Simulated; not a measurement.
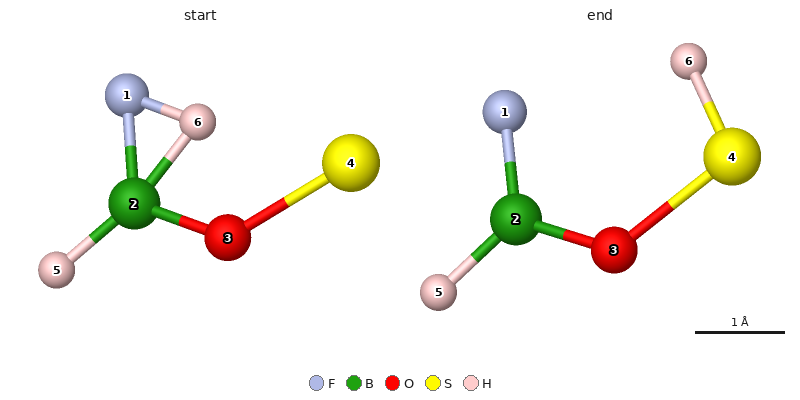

The structure of BH2SOF before (left) and after (right) a relaxation, at one scale.

The picture is a ball-and-stick view, seen at a tilt.

The run was meant to prepare an end point of a later path (hydrogen shift) calculation, from a guessed geometry; whether the relaxed structure still is that end point isn't judged here.

These are results of an electronic-structure code, RKS PBE-D4/def2-SVP, not measurements.

Input
```yaml
crystal:
  periodic: [false, false, false]
  atoms:
    - { symbol: F, position_ang: [-1.25268, -0.04733, -0.7205] }
    - { symbol: B, position_ang: [0.03933, 0.24859, -0.86137] }
    - { symbol: O, position_ang: [0.88296, 0.13839, 0.14388] }
    - { symbol: S, position_ang: [0.6031, -0.35118, 1.7194] }
    - { symbol: H, position_ang: [0.44259, 0.61368, -1.89519] }
    - { symbol: H, position_ang: [-0.62261, -0.10501, 0.03624] }
basis:
  gaussian: { orbitals: def2-SVP }
hamiltonian:
  xc: pbe
  dispersion: d4
relax:
  f_tol: 0.02
  max_steps: 50
```

Run as
```bash
dft run input.yaml --threads 1 --pin off --max-ram 2048MiB --backend cpu --events-out ev --progress --plain --runs-dir out
```

Describe what moved and what it gained.

After 11 geometry steps the energy has fallen by 590.6 kJ/mol. The largest force component goes from 9.1 to 0.0083 eV/Å. H6 moves most after the best rigid fit: 1.27 Å. By element the largest moves are H 1.27 Å, F 0.32 Å, B 0.28 Å, S 0.27 Å, O 0.21 Å. Some distances before and after: B2–H6 1.170 → 2.665 Å, F1–H6 0.986 → 2.306 Å, S4–H6 2.097 → 1.369 Å, O3–S4 1.673 → 1.723 Å. New bonds form, among them: S4–H6 (2.10 → 1.37 Å). Bonds break, among them: B2–H6 (1.17 → 2.66 Å), F1–H6 (0.99 → 2.31 Å). Bond angles that change, for instance: B2–O3–S4 129.5° → 123.5°. The run took 41 s on 1 thread of Intel(R) Xeon(R) Processor @ 2.50GHz (Skylake/Cascade Lake), with other jobs on the host, peak memory 0.16 GiB.
